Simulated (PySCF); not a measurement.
```xyz
8
charge 2, multiplicity 1
C     0.9979    0.0000    0.0000
C     0.0000    0.9979    0.0000
C    -0.9979    0.0000    0.0000
C     0.0000   -0.9979    0.0000
H     2.0612    0.0000    0.0000
H     0.0000    2.0612    0.0000
H    -2.0612    0.0000    0.0000
H     0.0000   -2.0612    0.0000
```

Geometry: a fixed input geometry, not necessarily a minimum.

What structure does this define?

Formula C₄H₄²⁺. All atoms lie on one plane.

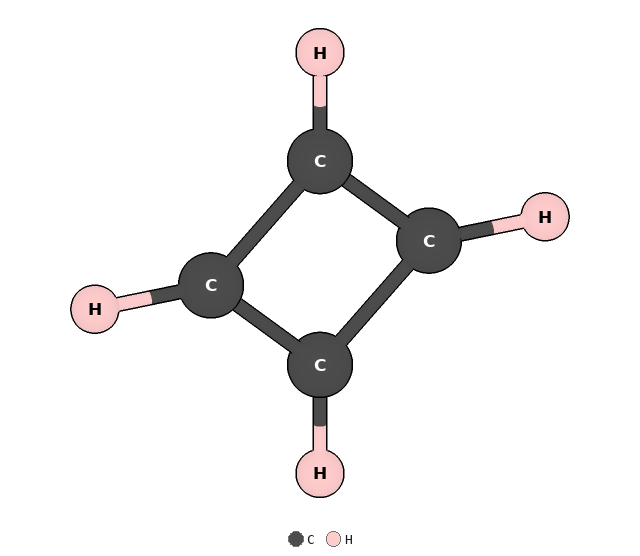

The picture comes from a calculation with PySCF.
